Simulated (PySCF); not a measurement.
# Run report: C₂H₆GeO₂, NMR shielding calculation

- system: C₂H₆GeO₂, SMILES C1C[O][GeH2][O]1
- method: GIAO PBE0/pcSseg-1 NMR shielding, non-relativistic, gas phase (PySCF 2.14.0)

The geometry comes from this level: GFN2-xTB, MD frame at 425 fs, 300 K. It belongs to a series of runs on one base structure; here: MD frame at 425 fs, 300 K. Figures and captions count atoms from 1; the log counts them from 0 in places.

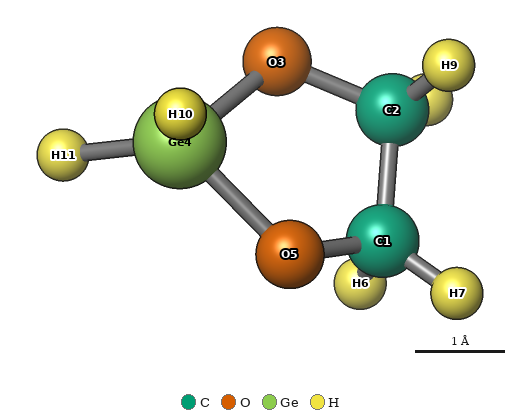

**Figure 1.** The structure as given in the input (ball-and-stick view, seen at a tilt; atoms are numbered from 1 in the order of the input). Sticks mark near contacts. Bond lengths as drawn: C–C 1.52 Å, C–H 1.07 to 1.13 Å, C–O 1.39 to 1.41 Å, Ge–H 1.46 to 1.55 Å and Ge–O 1.77 to 1.81 Å.

## Results in brief

```json
{"quantity": "outcome", "value": "converged"}
{"quantity": "total energy", "value": "−2306.506426 hartree"}
{"quantity": "HOMO", "value": "−7.30 eV"}
{"quantity": "LUMO", "value": "−0.23 eV"}
{"quantity": "dipole moment", "value": "0.49 D"}
{"quantity": "isotropic shielding, C", "value": "118.1 to 119.8 ppm"}
{"quantity": "isotropic shielding, O", "value": "289.3 to 290.9 ppm"}
{"quantity": "isotropic shielding, Ge", "value": "1273.6 ppm"}
{"quantity": "isotropic shielding, H", "value": "25.4 to 28.3 ppm"}
{"quantity": "hardware", "value": "1 CPU thread, shared host"}
{"quantity": "wall time", "value": "36 s"}
{"quantity": "peak memory", "value": "0.83 GiB"}
```

## Remarks

Spin–orbit coupling is left out, which matters for the heavy atoms.

## Input
```
{"job": {"kind": "nmr", "xc": "PBE0", "basis": "pcSseg-1", "pop": false}, "charge": 0, "multiplicity": 1}
C     -0.431200    -0.361600    -1.006100
C     -1.000700    -1.089300     0.202000
O      0.086800    -1.469500     1.013400
Ge     1.541200    -0.412900     0.791300
O      0.730900     0.302400    -0.615000
H     -0.200700    -1.212600    -1.713400
H     -1.000900     0.366500    -1.601800
H     -1.547700    -2.002700    -0.113700
H     -1.642000    -0.431300     0.754400
H      1.649600     0.829500     1.544700
H      2.711200    -1.420300     0.684000
```

The first line tells a small driver script what to run in PySCF; the rest is the geometry in Å.

Command:
```bash
OMP_NUM_THREADS=1 python <driver script> task.json out
```

## What the program printed
```
coarse grid: 42968 points
cycle   1  E = -2306.3038034082  dE =  8.744e-02  |g| = 1.272e+00  |ddm| = 3.076e+00
cycle   2  E = -2305.9074528278  dE =  3.964e-01  |g| = 1.920e+00  |ddm| = 2.176e+00
cycle   3  E = -2306.4979214473  dE = -5.905e-01  |g| = 2.229e-01  |ddm| = 1.629e+00
cycle   4  E = -2306.5058579321  dE = -7.936e-03  |g| = 7.437e-02  |ddm| = 1.709e-01
cycle   5  E = -2306.5063811643  dE = -5.232e-04  |g| = 1.151e-02  |ddm| = 5.134e-02
cycle   6  E = -2306.5063976613  dE = -1.650e-05  |g| = 5.091e-03  |ddm| = 1.143e-02
cycle   7  E = -2306.5064022984  dE = -4.637e-06  |g| = 1.407e-03  |ddm| = 4.309e-03
final grid: 90104 points
cycle   8  E = -2306.5064252014  dE =  6.350e-07  |g| = 2.399e-03  |ddm| = 2.842e-03
cycle   9  E = -2306.5064228314  dE =  2.370e-06  |g| = 4.364e-03  |ddm| = 4.671e-03
cycle  10  E = -2306.5064262272  dE = -3.396e-06  |g| = 1.067e-04  |ddm| = 3.012e-03
cycle  11  E = -2306.5064262290  dE = -1.789e-09  |g| = 2.542e-05  |ddm| = 9.416e-05
cycle  12  E = -2306.5064262291  dE = -9.004e-11  |g| = 6.489e-06  |ddm| = 1.592e-05
```

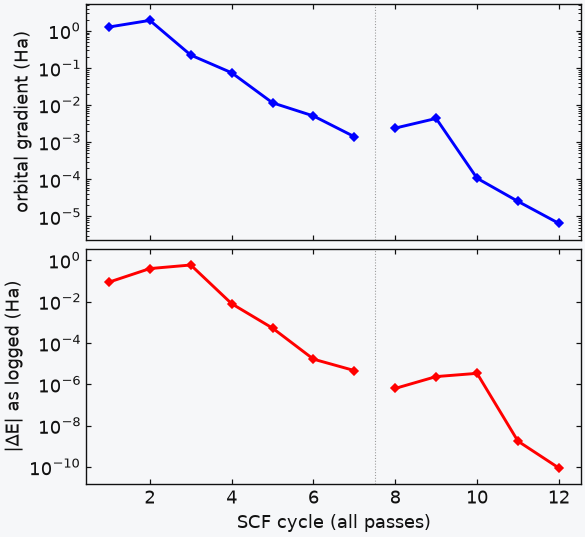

**Figure 2.** Convergence of the self-consistent field: orbital gradient and size of the energy change against the SCF cycle. The dotted line marks the change from a coarse to the final integration grid. The first 7 cycles use a coarse grid, the final grid takes over at cycle 8, and the field converges after 12 cycles in all.

```
converged SCF energy = -2306.5064262291

GIAO shielding tensors (ppm)
atom      isotropic    diamagn.    paramagn.     s11        s22        s33       span
  0 C      118.083     242.442    -124.359     87.615    106.699    159.936     72.321
  1 C      119.757     245.372    -125.615     93.200    107.587    158.483     65.283
  2 O      289.285     401.284    -111.999    252.246    271.733    343.875     91.628
  3 Ge    1273.636    2757.536   -1483.900   1179.252   1276.259   1365.396    186.144
  4 O      290.859     402.048    -111.188    262.467    270.822    339.289     76.822
  5 H       27.363      28.779      -1.415     21.585     25.535     34.971     13.386
  6 H       26.847      28.855      -2.008     22.390     25.126     33.025     10.635
  7 H       27.257      28.375      -1.118     23.039     25.132     33.600     10.561
  8 H       28.303      30.567      -2.264     22.761     26.194     35.954     13.192
  9 H       26.385      29.400      -3.014     18.467     21.011     39.677     21.210
 10 H       25.378      27.091      -1.713     18.806     20.148     37.179     18.373
```

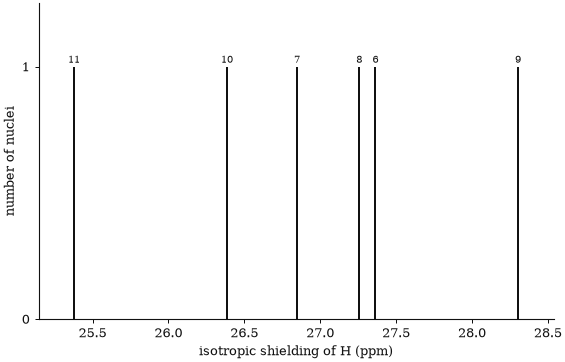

**Figure 3.** Isotropic shieldings of the hydrogen nuclei in this fixed geometry, labelled by atom number; shielding grows to the right, so chemical shift grows to the left. The least shielded is H11 (25.4 ppm), the most shielded H9 (28.3 ppm).

Hardware used: one thread of Intel Xeon at 2.5 GHz. The machine was shared with other jobs.
